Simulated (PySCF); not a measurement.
**NMR shielding calculation, with input and output: C$_{3}$H$_{4}$F$_{2}$S**

C$_{3}$H$_{4}$F$_{2}$S, SMILES FC1(F)CSC1, computed with GIAO PBE0/pcSseg-1 NMR shielding, non-relativistic, gas phase (PySCF 2.14.0).

The geometry comes from this level: GFN2-xTB. Figures and captions count atoms from 1; the log counts them from 0 in places.

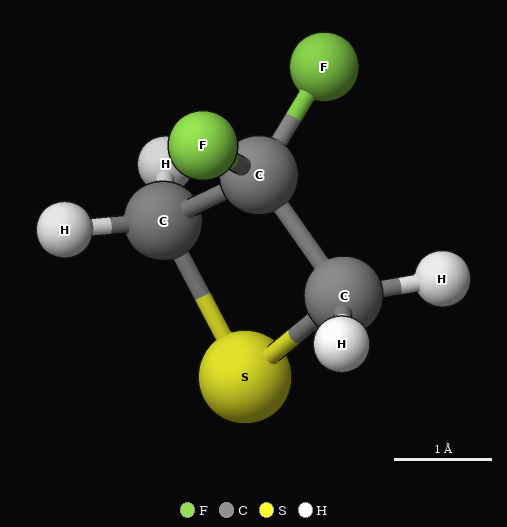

The input geometry (ball-and-stick view, seen at a tilt). Bond lengths as drawn: C–C 1.52 Å, C–F 1.36 Å, C–H 1.09 Å and C–S 1.83 Å.

## Input file
```
{"job": {"kind": "nmr", "xc": "PBE0", "basis": "pcSseg-1"}, "charge": 0, "multiplicity": 1}
F     -0.202943     0.208883     1.805760
C     -0.009376     0.441394     0.482626
F      0.159082     1.784532     0.384073
C     -1.130967    -0.096813    -0.398587
S      0.028575    -1.184433    -1.309086
C      1.143308    -0.360434    -0.110915
H     -1.887836    -0.650689     0.151917
H     -1.588149     0.660482    -1.031106
H      1.596933    -1.053734     0.593676
H      1.900257     0.255466    -0.590886
```

The first line tells a small driver script what to run in PySCF; the rest is the geometry in Å.

Run on 1 CPU thread, shared host.

Launched with:
```bash
OMP_NUM_THREADS=1 python <driver script> task.json out
```

## Log
```
coarse grid: 9536 points
cycle   1  E = -713.9413689403  dE =  8.564e-01  |g| = 6.814e-01  |ddm| = 2.899e+00
cycle   2  E = -713.8655381764  dE =  7.583e-02  |g| = 1.003e+00  |ddm| = 9.033e-01
cycle   3  E = -714.0198939109  dE = -1.544e-01  |g| = 6.032e-02  |ddm| = 5.343e-01
cycle   4  E = -714.0204725848  dE = -5.787e-04  |g| = 3.203e-02  |ddm| = 6.506e-02
cycle   5  E = -714.0207037515  dE = -2.312e-04  |g| = 5.801e-03  |ddm| = 2.851e-02
cycle   6  E = -714.0207120245  dE = -8.273e-06  |g| = 2.077e-03  |ddm| = 9.527e-03
final grid: 90072 points
cycle   7  E = -714.0730212966  dE = -2.727e-05  |g| = 1.013e-02  |ddm| = 2.503e-02
cycle   8  E = -714.0729943318  dE =  2.696e-05  |g| = 1.493e-02  |ddm| = 2.073e-02
cycle   9  E = -714.0730450643  dE = -5.073e-05  |g| = 8.254e-04  |ddm| = 1.262e-02
cycle  10  E = -714.0730451641  dE = -9.974e-08  |g| = 2.688e-04  |ddm| = 7.823e-04
cycle  11  E = -714.0730451760  dE = -1.194e-08  |g| = 6.000e-05  |ddm| = 2.718e-04
cycle  12  E = -714.0730451769  dE = -8.538e-10  |g| = 1.542e-05  |ddm| = 7.283e-05
```

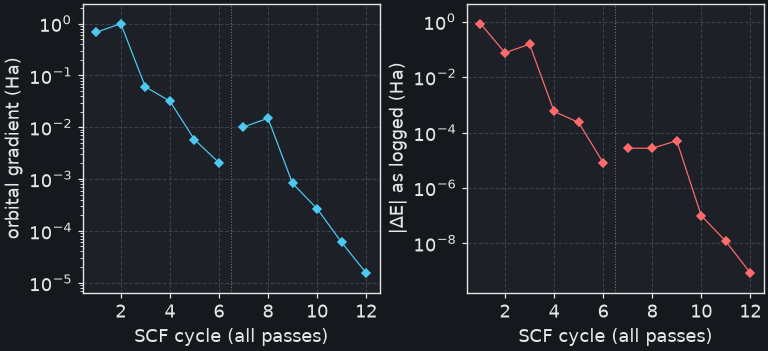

Convergence of the self-consistent field: orbital gradient and size of the energy change against the SCF cycle. The dotted line marks the change from a coarse to the final integration grid. The first 6 cycles use a coarse grid, the final grid takes over at cycle 7, and the field converges after 12 cycles in all.

```
converged SCF energy = -714.0730451769

GIAO shielding tensors (ppm)
atom      isotropic    diamagn.    paramagn.     s11        s22        s33       span
  0 F      260.897     473.477    -212.580    187.328    261.165    334.197    146.869
  1 C       62.372     239.857    -177.485     44.103     50.869     92.143     48.041
  2 F      261.151     473.459    -212.308    187.676    261.513    334.263    146.587
  3 C      140.345     252.143    -111.798    117.532    131.956    171.547     54.015
  4 S      639.377    1054.064    -414.687    390.472    592.287    935.372    544.901
  5 C      140.300     252.151    -111.851    117.505    131.883    171.512     54.007
  6 H       27.821      29.088      -1.267     24.267     26.250     32.945      8.678
  7 H       27.826      29.083      -1.258     24.274     26.249     32.954      8.680
  8 H       27.822      29.088      -1.266     24.279     26.249     32.939      8.660
  9 H       27.821      29.084      -1.264     24.265     26.249     32.948      8.683
```

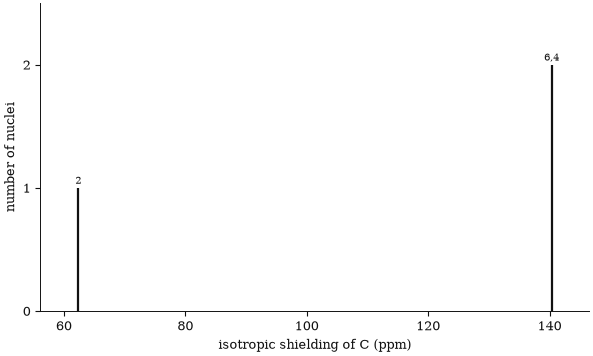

Isotropic shieldings of the carbon nuclei in this fixed geometry, labelled by atom number; shielding grows to the right, so chemical shift grows to the left. The least shielded is C2 (62.4 ppm), the most shielded C4 (140.3 ppm).

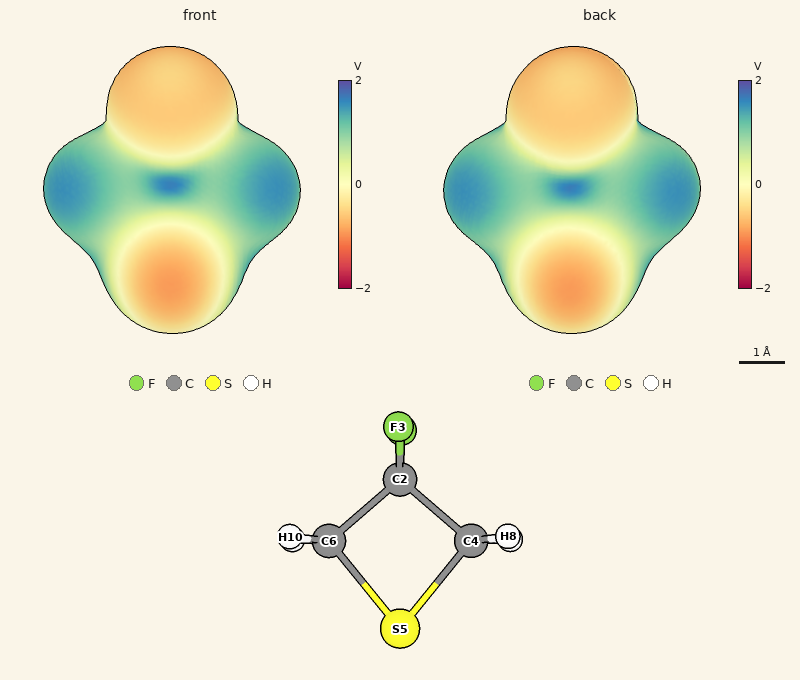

The electrostatic potential painted on the density surface at 0.004 e/bohr³, seen at a tilt and from behind; red is negative and blue positive. The bare structure is drawn below in the same view. Its dipole moment is 0.47 D.

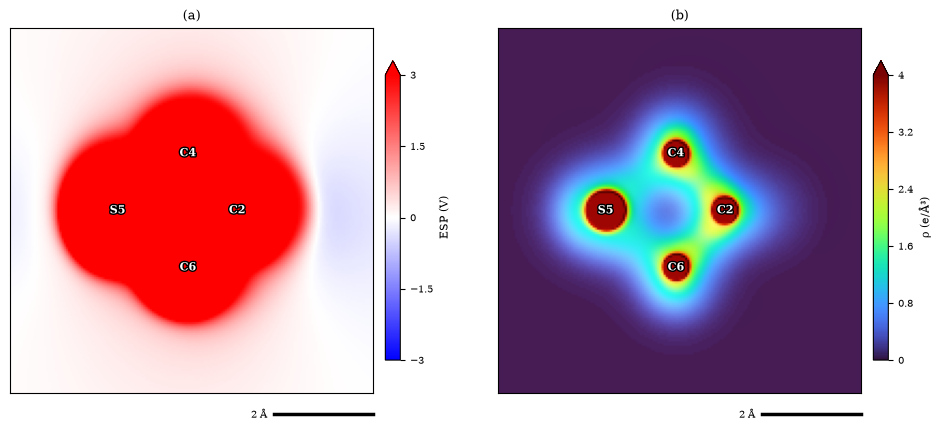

(a) molecular electrostatic potential; (b) electron density on the plane of atoms C4, C2 and C6. The section cuts through C and S sites.

## Key numbers

- outcome: converged
- total energy: −714.073045 hartree
- HOMO: −6.95 eV
- LUMO: −0.04 eV
- dipole moment: 0.47 D
- isotropic shielding, F: 260.9 to 261.2 ppm
- isotropic shielding, C: 62.4 to 140.3 ppm
- isotropic shielding, S: 639.4 ppm
- isotropic shielding, H: 27.8 ppm
- wall time: 14 s
- peak memory: 0.63 GiB

Hardware used: one thread of Arm Neoverse V1. The machine was shared with other jobs.
